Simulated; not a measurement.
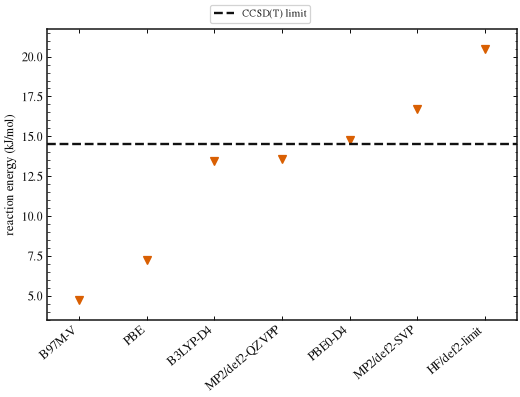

Electronic reaction energy of CH₆NPSi (C1NP[SiH2]1) → CH₆NPSi (P[SiH]1CN1) (SMILES in brackets) at several levels (functionals in def2-TZVPP unless a basis is named), isolated molecules at PBE0-D4 triple-zeta geometries, minima by their frequencies, no zero-point or thermal terms. The line is frozen-core CCSD(T) at the basis limit (MP2 extrapolated from triple and quadruple zeta, plus CCSD(T) less MP2 in a smaller set). No dispersion term is added to PBE. The distance of MP2/def2-QZVPP and MP2/def2-SVP to the limit includes basis error.

Q: Which level comes closest to the line (CCSD(T) limit), and which misses most?

A: Closest PBE0-D4 (14.8 kJ/mol), against 14.5 kJ/mol; farthest B97M-V (4.7 kJ/mol).

Q: Give the values.

A:
| level | kJ/mol | less CCSD(T) limit |
| --- | --- | --- |
| B97M-V | 4.7 | −9.8 |
| PBE | 7.2 | −7.3 |
| B3LYP-D4 | 13.5 | −1.0 |
| MP2/def2-QZVPP | 13.6 | −0.9 |
| PBE0-D4 | 14.8 | 0.2 |
| MP2/def2-SVP | 16.7 | 2.2 |
| HF/def2-limit | 20.5 | 5.9 |
| CCSD(T) limit | 14.5 | 0.0 |
